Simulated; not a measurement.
# W3C2: a trial structure relaxed, part 2 of 4

Where does W3C2 go from the start given, tetradymite type (R-3m, No. 166)?

DFT PBE, scalar-relativistic, plane waves, PAW.

**3. Coarse relaxation**

input.yaml

```yaml
crystal:
  lattice:
    - [1.5861532168, 0.9157659867, 7.3526247448]
    - [-1.5861532168, 0.9157659867, 7.3526247448]
    - [0.0, -1.8315319733, 7.3526247448]
  atoms:
    - { symbol: W, position: [0.0, 0.0, 0.0] }
    - { symbol: W, position: [0.2095, 0.2095, 0.2095] }
    - { symbol: W, position: [0.7905, 0.7905, 0.7905] }
    - { symbol: C, position: [0.4, 0.4, 0.4] }
    - { symbol: C, position: [0.6, 0.6, 0.6] }
basis:
  ecutwfc: 420
kpoints:
  mp_grid: { grid: [6, 6, 6] }
hamiltonian:
  xc: pbe
scf:
  occupations: { method: gaussian, width: 0.1 }
  lower_state_search: "off"
output:
  forces: true
  stress: true
  eigenvalues: true
relax:
  adjacent_minimum: "off"
  f_tol: 0.04
  max_steps: 70
  cell: { stress_tol: 0.4 }
```

Command:

```bash
> dft run input.yaml --threads 1 --pin off --max-ram 2560MiB --backend cpu --events-out ev --progress --plain --runs-dir out
```

What it wrote:

```text
Warning: RAYON_NUM_THREADS=1 ignored (pool sized by the plan → 1); use --threads N
basis.fft_grid_basis auto: the FFT boxes are laid along the combinations [[1, 0, -1], [0, 1, -1], [0, 0, 1]] of the cell's own vectors, 3.172, 3.172 and 7.577 Å long. The dense box has 24×24×54 points. Along the cell's own vectors, as sized, it would have 54×54×54, 5.06 times as many. Of the 12 symmetry operations that the crystal satisfies within crystal.symmetry.tolerance (time reversal apart; of a slab, those that keep its plane) the dense box along the cell's own vectors carries 12, and the one as laid loses 8 of those. basis.fft_grid_basis: typed keeps the cell's own vectors: state it where this run's energies or levels are differenced outside the engine with another run's, or held beside a run that keeps those vectors.
Engine: dft, x86_64-unknown-linux-gnu
Pseudopotentials: kind: paw
Pseudopotential: W, paw, valence charge 14, recommended cutoff 420 eV (normal), W.paw
Pseudopotential: C, paw, valence charge 4, recommended cutoff 420 eV (normal), C.paw
Functional definition: PBE
  parameter kappa = 0.804
  parameter beta = 0.06672455060314922
  exchange = pbe_x(kappa = kappa, mu = beta*pi^2/3)
  correlation = pbe_c(beta = beta)
Crystal: 5 atoms, lattice volume = 64.080 Å³
Basis set: ecut = 420 eV, 1255 PW (Γ), FFT grids on a1−a3, a2−a3, a3, exchange–correlation on 48×48×108 points (8 copies of the dense FFT grid, shifted against one another)
Bands: 30, of which v1, the nominal top of the filled ones, is band 25 counted from 1 (24 counted from 0)
Symmetry: 12 space group operations
Space group: R-3m (ITA 166), of the structure as read, at distance tolerance 4.0e-5 Å
k-points: 32 of 216
Non-local potential: W, projectors of the file, l = 0: 3, l = 1: 2, l = 2: 2, l = 3: 1
Non-local potential: C, projectors of the file, l = 0: 2, l = 1: 2, l = 2: 1
PAW form: soft (Blöchl's): semilocal exchange-correlation on the pseudo side does not see the compensation charge
PAW one-centre angular grid: W, 590 points (default); XC on 64 Gauss nodes
PAW one-centre angular grid: C, 110 points (default); XC on 64 Gauss nodes
Initial density: superposition of atomic densities (neutral atoms: chi_scale 0, normalization atom), corrected by the library's trained network
Initial wavefunctions: pseudopotential atomic-orbital guess
Functional: x = pbe(κ = 0.804, μ = 0.2195149727645171), c = pbe(β = 0.06672455060314922)
SCF iter   1: F=—  HF=-31653.871890 eV  |F-HF|=—  |Δ(HF+E_count)|=         —  Δρ=7.21e-3  dr2=1.53e-1  ethr=1.77e-3  ⟨swp⟩=5.0  Hψ=3882  notcnv=0
preconditioner: auto → Kerker (q_TF=auto, 2.618 Å⁻¹)  [metal: Δε(μ)=0.031 eV  Ē_g=6.582 eV  σ=0.100 eV  W_gap=0.17  n_scr=24 (ndim 8)  ℏωp=23.7 eV  f_vac=0.000  D(μ)=3.22/eV (n_scr^D=30)]
SCF iter   2: F=—  HF=-31653.862008 eV  |F-HF|=—  |Δ(HF+E_count)|=   9.88e-3  Δρ=4.53e-3  dr2=6.86e-2  ethr=3.06e-4  ⟨swp⟩=1.0  Hψ=1216  notcnv=0
SCF iter   3: F=—  HF=-31653.853296 eV  |F-HF|=—  |Δ(HF+E_count)|=   8.71e-3  Δρ=8.10e-4  dr2=5.40e-4  ethr=1.37e-4  ⟨swp⟩=2.0  Hψ=1185  notcnv=0
SCF iter   4: F=—  HF=-31653.853202 eV  |F-HF|=—  |Δ(HF+E_count)|=   9.39e-5  Δρ=1.87e-4  dr2=2.50e-5  ethr=1.08e-6  ⟨swp⟩=2.0  Hψ=1322  notcnv=0
SCF iter   5: F=—  HF=-31653.853202 eV  |F-HF|=—  |Δ(HF+E_count)|=   2.65e-7  Δρ=5.12e-5  dr2=1.40e-6  ethr=5.01e-8  ⟨swp⟩=2.0  Hψ=1361  notcnv=0  defer=1
SCF iter   6: F=-31653.853202 eV  HF=-31653.853202 eV  |F-HF|=4.13e-9  |Δ(HF+E_count)|=   9.19e-8  Δρ=9.74e-6  dr2=5.24e-8  ethr=2.00e-10  ⟨swp⟩=7.3  Hψ=4458  notcnv=0
SCF 1 converged in 6 iterations: F = -31653.853202 eV  dr2 = 5.24e-8
relax step   1: F+E_penalty+E_count = -31653.85320216 eV  Δ(F+E_penalty+E_count) = +0.000e0 eV  max|allowed force component| = 5.059e0 eV/Å  Δτ_max = 0.0000 Å  P = -19.856 GPa  Ω = 64.080 Å³  (6 SCF iters, dr2 threshold 1.00e-7 eV, accepted)
Crystal: 5 atoms, lattice volume = 59.874 Å³
Basis set: ecut = 420 eV, 1177 PW (Γ), FFT grids on a1−a3, a2−a3, a3, exchange–correlation on 48×48×108 points (8 copies of the dense FFT grid, shifted against one another)
Initial density: handed on by an earlier stage of this run
Initial wavefunctions: those handed on with the density
iter 1 solved again at ethr=2.05e-3 eV; its pass at ethr=3.10e-3 eV (dr2=1.02e0 eV) is discarded
SCF iter   1: F=—  HF=-31655.608665 eV  |F-HF|=—  |Δ(HF+E_count)|=         —  Δρ=3.23e-2  dr2=1.02e0  ethr=2.05e-3  ⟨swp⟩=1.0  Hψ=6052  notcnv=0
preconditioner: auto → Kerker (q_TF=auto, 2.648 Å⁻¹)  [metal: Δε(μ)=0.017 eV  Ē_g=7.313 eV  σ=0.100 eV  W_gap=0.09  n_scr=24 (ndim 8)  ℏωp=24.5 eV  f_vac=0.000  D(μ)=4.74/eV (n_scr^D=50)]
SCF iter   2: F=—  HF=-31655.478465 eV  |F-HF|=—  |Δ(HF+E_count)|=   1.30e-1  Δρ=1.48e-2  dr2=2.48e-1  ethr=2.03e-3  ⟨swp⟩=2.1  Hψ=1331  notcnv=0
SCF iter   3: F=—  HF=-31655.441174 eV  |F-HF|=—  |Δ(HF+E_count)|=   3.73e-2  Δρ=2.90e-3  dr2=1.65e-2  ethr=4.96e-4  ⟨swp⟩=2.0  Hψ=1442  notcnv=0  defer=2
SCF iter   4: F=—  HF=-31655.438964 eV  |F-HF|=—  |Δ(HF+E_count)|=   2.21e-3  Δρ=5.97e-4  dr2=2.51e-4  ethr=3.30e-5  ⟨swp⟩=2.0  Hψ=1358  notcnv=0  defer=2
SCF iter   5: F=—  HF=-31655.438929 eV  |F-HF|=—  |Δ(HF+E_count)|=   3.49e-5  Δρ=1.30e-4  dr2=1.43e-5  ethr=5.03e-7  ⟨swp⟩=2.0  Hψ=1374  notcnv=0  defer=2
SCF iter   6: F=-31655.438928 eV  HF=-31655.438928 eV  |F-HF|=2.83e-7  |Δ(HF+E_count)|=   1.70e-6  Δρ=2.36e-5  dr2=4.81e-7  ethr=1.00e-9  ⟨swp⟩=6.1  Hψ=4960  notcnv=0
SCF 2 converged in 6 iterations: F = -31655.438928 eV  dr2 = 4.81e-7
relax step   2: F+E_penalty+E_count = -31655.43892751 eV  Δ(F+E_penalty+E_count) = -1.586e0 eV  max|allowed force component| = 4.054e-1 eV/Å  Δτ_max = 0.1971 Å  P = -5.565 GPa  Ω = 59.874 Å³  energy of the carried Pulay correction = +5.777e-3 eV  (6 SCF iters, dr2 threshold 5.00e-7 eV, accepted)
Crystal: 5 atoms, lattice volume = 58.348 Å³
Basis set: ecut = 420 eV, 1147 PW (Γ), FFT grids on a1−a3, a2−a3, a3, exchange–correlation on 48×48×108 points (8 copies of the dense FFT grid, shifted against one another)
iter 1 solved again at ethr=7.95e-5 eV; its pass at ethr=3.10e-3 eV (dr2=3.97e-2 eV) is discarded
SCF iter   1: F=—  HF=-31655.472896 eV  |F-HF|=—  |Δ(HF+E_count)|=         —  Δρ=6.66e-3  dr2=4.13e-2  ethr=7.95e-5  ⟨swp⟩=1.0  Hψ=4914  notcnv=0
preconditioner: auto → Kerker (q_TF=auto, 2.659 Å⁻¹)  [metal: Δε(μ)=0.040 eV  Ē_g=7.377 eV  σ=0.100 eV  W_gap=0.22  n_scr=24 (ndim 8)  ℏωp=24.8 eV  f_vac=0.000  D(μ)=3.35/eV (n_scr^D=36)]
SCF iter   2: F=—  HF=-31655.466554 eV  |F-HF|=—  |Δ(HF+E_count)|=   6.34e-3  Δρ=2.85e-3  dr2=8.92e-3  ethr=7.95e-5  ⟨swp⟩=2.0  Hψ=1120  notcnv=0
SCF iter   3: F=—  HF=-31655.464879 eV  |F-HF|=—  |Δ(HF+E_count)|=   1.68e-3  Δρ=4.77e-4  dr2=3.35e-4  ethr=1.78e-5  ⟨swp⟩=2.0  Hψ=1342  notcnv=0
SCF iter   4: F=—  HF=-31655.464850 eV  |F-HF|=—  |Δ(HF+E_count)|=   2.92e-5  Δρ=1.30e-4  dr2=9.64e-6  ethr=6.70e-7  ⟨swp⟩=2.0  Hψ=1270  notcnv=0
SCF iter   5: F=—  HF=-31655.464848 eV  |F-HF|=—  |Δ(HF+E_count)|=   2.16e-6  Δρ=2.73e-5  dr2=6.53e-7  ethr=1.93e-8  ⟨swp⟩=2.0  Hψ=1382  notcnv=0
SCF iter   6: F=-31655.464848 eV  HF=-31655.464848 eV  |F-HF|=1.28e-8  |Δ(HF+E_count)|=   1.13e-7  Δρ=4.52e-6  dr2=1.98e-8  ethr=1.00e-9  ⟨swp⟩=6.0  Hψ=3850  notcnv=0
SCF 3 converged in 6 iterations: F = -31655.464848 eV  dr2 = 1.98e-8
relax step   3: F+E_penalty+E_count = -31655.46484764 eV  Δ(F+E_penalty+E_count) = -2.592e-2 eV  max|allowed force component| = 1.210e-1 eV/Å  Δτ_max = 0.0245 Å  P = +3.476 GPa  Ω = 58.348 Å³  energy of the carried Pulay correction = +7.971e-3 eV  (6 SCF iters, dr2 threshold 5.00e-7 eV, accepted)
Crystal: 5 atoms, lattice volume = 58.720 Å³
iter 1 solved again at ethr=8.46e-6 eV; its pass at ethr=3.10e-3 eV (dr2=4.23e-3 eV) is discarded
SCF iter   1: F=—  HF=-31655.470386 eV  |F-HF|=—  |Δ(HF+E_count)|=         —  Δρ=1.89e-3  dr2=4.10e-3  ethr=8.46e-6  ⟨swp⟩=2.1  Hψ=5031  notcnv=0
preconditioner: auto → Kerker (q_TF=auto, 2.656 Å⁻¹)  [metal: Δε(μ)=0.078 eV  Ē_g=7.295 eV  σ=0.100 eV  W_gap=0.40  n_scr=24 (ndim 8)  ℏωp=24.7 eV  f_vac=0.000  D(μ)=3.13/eV (n_scr^D=30)]
SCF iter   2: F=—  HF=-31655.469778 eV  |F-HF|=—  |Δ(HF+E_count)|=   6.08e-4  Δρ=9.02e-4  dr2=1.08e-3  ethr=8.21e-6  ⟨swp⟩=1.9  Hψ=1013  notcnv=0
SCF iter   3: F=—  HF=-31655.469525 eV  |F-HF|=—  |Δ(HF+E_count)|=   2.53e-4  Δρ=2.02e-4  dr2=5.05e-5  ethr=2.16e-6  ⟨swp⟩=2.4  Hψ=1305  notcnv=0
SCF iter   4: F=—  HF=-31655.469513 eV  |F-HF|=—  |Δ(HF+E_count)|=   1.18e-5  Δρ=5.01e-5  dr2=1.25e-6  ethr=1.01e-7  ⟨swp⟩=2.0  Hψ=1357  notcnv=0
iter 5 did not close the SCF: its close was put off for the readings that it lacked (scf_convergence_deferred on its scf_iter line)
SCF iter   5: F=-31655.469513 eV  HF=-31655.469513 eV  |F-HF|=1.65e-8  |Δ(HF+E_count)|=   2.33e-7  Δρ=6.87e-6  dr2=3.53e-8  ethr=2.50e-9  ⟨swp⟩=2.0  Hψ=1386  notcnv=0
SCF iter   6: F=-31655.469513 eV  HF=-31655.469513 eV  |F-HF|=1.50e-9  |Δ(HF+E_count)|=   1.18e-9  Δρ=1.86e-6  dr2=2.40e-9  ethr=7.06e-11  ⟨swp⟩=1.7  Hψ=2887  notcnv=0
the search or the solves at the SCF's close seem to have found levels that the self-consistency loop had missed (the run counts 1). By its estimate they hold under 1e-12 electrons; where the run keeps them, the occupations were computed again with them
SCF 4 converged in 6 iterations: F = -31655.469513 eV  dr2 = 2.40e-9
relax step   4: F+E_penalty+E_count = -31655.46951301 eV  Δ(F+E_penalty+E_count) = -4.665e-3 eV  max|allowed force component| = 2.940e-2 eV/Å  Δτ_max = 0.0068 Å  P = +1.052 GPa  Ω = 58.720 Å³  energy of the carried Pulay correction = +7.431e-3 eV  (6 SCF iters, dr2 threshold 5.00e-7 eV, accepted)
Crystal: 5 atoms, lattice volume = 58.928 Å³
iter 1 solved again at ethr=7.57e-7 eV; its pass at ethr=3.10e-3 eV (dr2=3.78e-4 eV) is discarded
SCF iter   1: F=—  HF=-31655.470837 eV  |F-HF|=—  |Δ(HF+E_count)|=         —  Δρ=7.52e-4  dr2=3.54e-4  ethr=7.57e-7  ⟨swp⟩=3.1  Hψ=5189  notcnv=0
preconditioner: auto → Kerker (q_TF=auto, 2.655 Å⁻¹)  [metal: Δε(μ)=0.081 eV  Ē_g=7.278 eV  σ=0.100 eV  W_gap=0.41  n_scr=24 (ndim 8)  ℏωp=24.7 eV  f_vac=0.000  D(μ)=2.91/eV (n_scr^D=30)]
SCF iter   2: F=—  HF=-31655.470770 eV  |F-HF|=—  |Δ(HF+E_count)|=   6.70e-5  Δρ=3.64e-4  dr2=7.87e-5  ethr=7.08e-7  ⟨swp⟩=2.0  Hψ=1242  notcnv=0
SCF iter   3: F=—  HF=-31655.470750 eV  |F-HF|=—  |Δ(HF+E_count)|=   2.06e-5  Δρ=6.66e-5  dr2=2.81e-6  ethr=1.57e-7  ⟨swp⟩=2.0  Hψ=1355  notcnv=0
iter 4 did not close the SCF: its close was put off for the readings that it lacked (scf_convergence_deferred on its scf_iter line)
SCF iter   4: F=-31655.470749 eV  HF=-31655.470749 eV  |F-HF|=6.34e-8  |Δ(HF+E_count)|=   6.38e-7  Δρ=1.08e-5  dr2=9.98e-8  ethr=5.62e-9  ⟨swp⟩=2.0  Hψ=1381  notcnv=0
iter 5 did not close the SCF: its close was put off for the readings that it lacked (scf_convergence_deferred on its scf_iter line)
SCF iter   5: F=-31655.470749 eV  HF=-31655.470749 eV  |F-HF|=1.98e-9  |Δ(HF+E_count)|=   9.86e-9  Δρ=2.04e-6  dr2=3.15e-9  ethr=2.00e-10  ⟨swp⟩=2.0  Hψ=1301  notcnv=0
SCF iter   6: F=-31655.470749 eV  HF=-31655.470749 eV  |F-HF|=1.35e-10  |Δ(HF+E_count)|=  3.60e-10  Δρ=3.70e-7  dr2=1.70e-10  ethr=6.30e-12  ⟨swp⟩=1.6  Hψ=2659  notcnv=0
SCF 5 converged in 6 iterations: F = -31655.470749 eV  dr2 = 1.70e-10
relax step   5: F+E_penalty+E_count = -31655.47074911 eV  Δ(F+E_penalty+E_count) = -1.236e-3 eV  max|allowed force component| = 1.194e-2 eV/Å  Δτ_max = 0.0019 Å  P = -0.132 GPa  Ω = 58.928 Å³  energy of the carried Pulay correction = +7.131e-3 eV  (6 SCF iters, dr2 threshold 5.00e-7 eV, accepted)
Basis set: ecut = 420 eV, 1147 PW (Γ), FFT grids on a1−a3, a2−a3, a3, exchange–correlation on 48×48×100 points (8 copies of the dense FFT grid, shifted against one another)
Initial wavefunctions: pseudopotential atomic-orbital guess (no wavefunctions were taken with the density)
iter 1 solved again at ethr=4.05e-8 eV; its pass at ethr=3.10e-3 eV (dr2=2.02e-5 eV) is discarded
SCF iter   1: F=—  HF=-31655.465092 eV  |F-HF|=—  |Δ(HF+E_count)|=         —  Δρ=3.18e-4  dr2=9.61e-6  ethr=4.05e-8  ⟨swp⟩=3.4  Hψ=6498  notcnv=0
preconditioner: auto → Kerker (q_TF=auto, 2.655 Å⁻¹)  [metal: Δε(μ)=0.079 eV  Ē_g=7.280 eV  σ=0.100 eV  W_gap=0.41  n_scr=24 (ndim 8)  ℏωp=24.7 eV  f_vac=0.000  D(μ)=2.93/eV (n_scr^D=30)]
SCF iter   2: F=—  HF=-31655.465087 eV  |F-HF|=—  |Δ(HF+E_count)|=   4.54e-6  Δρ=1.70e-4  dr2=2.34e-6  ethr=1.92e-8  ⟨swp⟩=2.4  Hψ=1219  notcnv=0
SCF iter   3: F=—  HF=-31655.465093 eV  |F-HF|=—  |Δ(HF+E_count)|=   5.44e-6  Δρ=1.37e-5  dr2=1.80e-8  ethr=4.67e-9  ⟨swp⟩=2.7  Hψ=1800  notcnv=0
iter 4 did not close the SCF: its close was put off for the readings that it lacked (scf_convergence_deferred on its scf_iter line)
SCF iter   4: F=-31655.465093 eV  HF=-31655.465093 eV  |F-HF|=4.73e-10  |Δ(HF+E_count)|=   2.01e-8  Δρ=1.66e-6  dr2=1.13e-9  ethr=3.60e-11  ⟨swp⟩=2.3  Hψ=1528  notcnv=0
iter 5 did not close the SCF: its close was put off for the readings that it lacked (scf_convergence_deferred on its scf_iter line)
SCF iter   5: F=-31655.465093 eV  HF=-31655.465093 eV  |F-HF|=1.09e-11  |Δ(HF+E_count)|=  1.53e-10  Δρ=1.91e-7  dr2=1.53e-11  ethr=2.26e-12  ⟨swp⟩=2.0  Hψ=1381  notcnv=0
SCF iter   6: F=-31655.465093 eV  HF=-31655.465093 eV  |F-HF|=0.00e0  |Δ(HF+E_count)|=  1.46e-11  Δρ=3.60e-8  dr2=7.98e-13  ethr=1.00e-12  ⟨swp⟩=1.9  Hψ=2266  notcnv=0
SCF 6 converged in 6 iterations: F = -31655.465093 eV  dr2 = 7.98e-13
relax step   6: F+E_penalty+E_count = -31655.46509266 eV  Δ(F+E_penalty+E_count) = +5.656e-3 eV  max|allowed force component| = 1.273e-2 eV/Å  Δτ_max = 0.0000 Å  P = -0.218 GPa  Ω = 58.928 Å³  stress off target by 2.93e-1 GPa  SCF on the basis re-selected at this cell (its energy is not comparable with the rows above)  (6 SCF iters)
basis re-selected at this cell: Δ(F+E_penalty+E_count) = +5.656e-3 eV, ΔP = -0.087 GPa vs the last step (what re-selecting the basis moved, of the pressure what is left beyond the Pulay correction that the steps carried, after the strain that the cell walked since its last selection, with what the two solves' SCF thresholds leave and, on support functions, any second-order correction that the steps lacked; it is no measure of the basis error at this ecutwfc). The dense FFT grid was sized anew with the basis: this SCF ran on 24×24×50 points, the steps before it on 24×24×54, so part of this shift can come from that change (see relax.cell in the input reference). This SCF's stress stands 2.93e-1 GPa from its target on what of the cell is left free (relax.cell.stress_tol is 4.00e-1 GPa) and its largest allowed force component is 1.27e-2 eV/Å (relax.f_tol is 4.00e-2 eV/Å): within both
SCF converged after 6 iterations
Free energy (F): -31655.465093 eV
Harris-Foulkes:  -31655.465093 eV  (|F-HF|=0.00e0)
Internal energy: -31655.450415 eV  (E = F + TS)
E sigma→0 (E₀):  -31655.457754 eV
Entropy (-TS):   -0.014678 eV (-2.936 meV/atom)
Fermi energy:    21.688344 eV
--- Per-component energies (eV) ---
  E_band       = -226.288473
  E_kinetic    = 1533.451700
  E_local      = -2007.535074  (includes V_loc(G=0)·N_el)
  E_nonlocal   = 53.135873
  E_hartree    = 710.328710
  E_xc         = -898.899719
  E_vxc        = -838.189086  (∫ρ·V_xc dr)
  E_paw        = -25885.279808  (= ΣΔE_a)
  E_vpaw       = -387.809106  (= ΣTr[D̂ρ^β])
  E_aug_tail   = -0.000186  (compensation charges beyond the density's cutoff)
  E_ewald      = -5160.651911
  E_smearing   = -0.014678  (= −TS)
  E_closure    = 0.000000  (closes the sum)
  Σ components = -31655.465093   (vs F -31655.465093, Δ=0.00e0)
--- Forces (eV/Å), atoms counted from 1 ---
  atom   1  W      0.00000000     0.00000000     0.00000000
  atom   2  W      0.00000000     0.00000000     0.01024475
  atom   3  W      0.00000000    -0.00000000    -0.01024475
  atom   4  C      0.00000000     0.00000000     0.01272970
  atom   5  C      0.00000000    -0.00000000    -0.01272970
  max |Σ_I F_I| component: 4.60e-31 eV/Å
--- Stress (GPa, compression-positive) ---
       -0.293343       0.000000      -0.000000
        0.000000      -0.293343       0.000000
       -0.000000       0.000000      -0.068543
  P = ⅓ Tr σ = -0.2184 GPa (-2.184 kbar)
--- Band table (eV; the first three rows and the last of 32) ---
  k-point 0: bands = ["-53.9711", "-52.9470", "-52.9023", "-18.3787", "-18.0236", "-18.0236", "-17.4616", "-17.0384", "-17.0384", "-16.9542", "-16.9542", "-16.9520", "6.2863", "8.6385", "12.1115", "15.4883", "15.4883", "15.5221", "17.5521", "17.5521", "17.8993", "19.4981", "19.4981", "19.6332", "20.4985", "20.4985", "21.1195", "21.1195", "22.0052", "23.0450"]
  k-point 1: bands = ["-53.9637", "-52.9371", "-52.8977", "-18.3536", "-18.1587", "-18.0540", "-17.4171", "-17.1796", "-17.0748", "-17.0744", "-16.9753", "-16.9428", "6.9031", "8.6822", "12.9404", "14.7689", "15.7620", "15.8139", "16.1818", "17.1218", "17.6117", "18.3804", "19.3276", "20.0621", "20.5012", "20.5573", "22.1676", "22.4074", "22.5060", "23.1580"]
  k-point 2: bands = ["-53.9489", "-52.9159", "-52.8900", "-18.4135", "-18.3029", "-18.1141", "-17.4315", "-17.4093", "-17.2017", "-17.1444", "-17.0197", "-16.9804", "8.1550", "8.7844", "13.4620", "14.3610", "15.1934", "15.7261", "15.7863", "16.7624", "17.1566", "18.1082", "19.2895", "20.6656", "21.5352", "21.9269", "22.0889", "22.8404", "23.4453", "23.7354"]
  k-point 31: bands = ["-53.9711", "-52.9473", "-52.9020", "-18.3964", "-18.0237", "-18.0237", "-17.3927", "-17.0376", "-17.0376", "-17.0039", "-16.9550", "-16.9550", "6.4927", "8.2024", "12.5705", "15.1773", "15.6019", "15.6019", "17.2424", "17.2424", "18.3353", "19.1144", "19.1343", "19.1343", "21.3301", "21.3301", "21.8957", "21.8957", "22.6820", "22.6820"]
--- Relaxed structure (5 steps of the walk, 5 accepted, 1 SCFs on fresh bases) ---
  F+E_penalty+E_count = -31655.46509266 eV   max|allowed force component| = 1.273e-2 eV/Å   (the final SCF, on the basis selected at the relaxed cell)
  cell:  # Å, volume = 58.9279 Å³
    - [1.5306322567705681, 0.8837109454932707, 7.260866890280181]
    - [-1.5306322567705681, 0.8837109454932707, 7.260866890280181]
    - [8.977590037175055e-33, -1.7674218909371657, 7.26086689028619]
  atoms:
    - { symbol: W, position: [3.5193271448162025e-19, 3.5193271448162506e-19, 3.519327144802044e-19] }
    - { symbol: W, position: [0.21894633963041318, 0.21894633963041318, 0.2189463396304132] }
    - { symbol: W, position: [0.7810536603695865, 0.7810536603695865, 0.7810536603695867] }
    - { symbol: C, position: [0.39317881543168365, 0.39317881543168365, 0.3931788154316837] }
    - { symbol: C, position: [0.6068211845683159, 0.6068211845683159, 0.6068211845683161] }
```

Wall time 44 s (1 thread of an x86-64 CPU, shared host); peak memory 0.39 GiB.

The steps of the relaxation:

```
step  E - E(step 1) (eV/cell)  largest force component (eV/Å)  pressure (GPa)  volume (Å³)
   1                   0.0000                          5.0585          -19.86        64.08
   2                  -1.5857                          0.4054           -5.57        59.87
   3                  -1.6116                          0.1210            3.48        58.35
   4                  -1.6163                          0.0294            1.05        58.72
   5                  -1.6175                          0.0119           -0.13        58.93
   6                  -1.6119                          0.0127           -0.22        58.93
```

Step 1 is the start. Step 6 repeats the geometry before it on a plane-wave basis chosen anew for that cell, so its energy need not be comparable with the rows above.

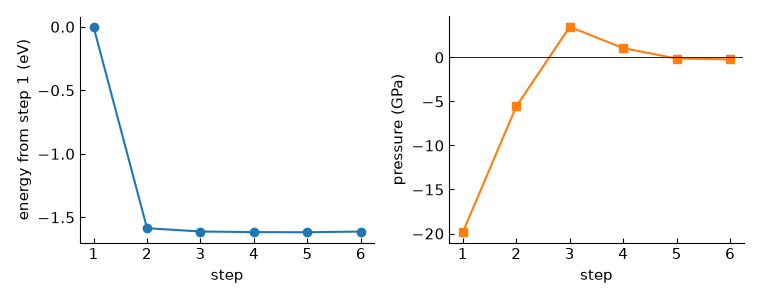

Energy and pressure along the relaxation.

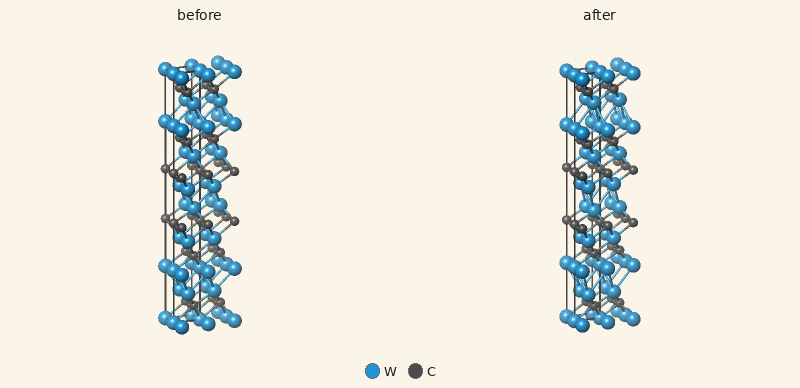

Before and after, at one scale.

Lengths and angles in the start's conventional setting:

|  | before | after | change |
| --- | --- | --- | --- |
| a (Å) | 3.172 | 3.061 | -3.5 % |
| b (Å) | 3.172 | 3.061 | -3.5 % |
| c (Å) | 22.058 | 21.783 | -1.2 % |
| volume (Å³/atom) | 12.82 | 11.79 | -8.0 % |
| shortest distance (Å) | 2.224 | 2.130 | -4.2 % |
| space group (0.01 Å) | R-3m | R-3m | same |

The run keeps the 12 symmetry operations of the start, so it could not have lowered the symmetry.

(Continued in part 3 of 4.)
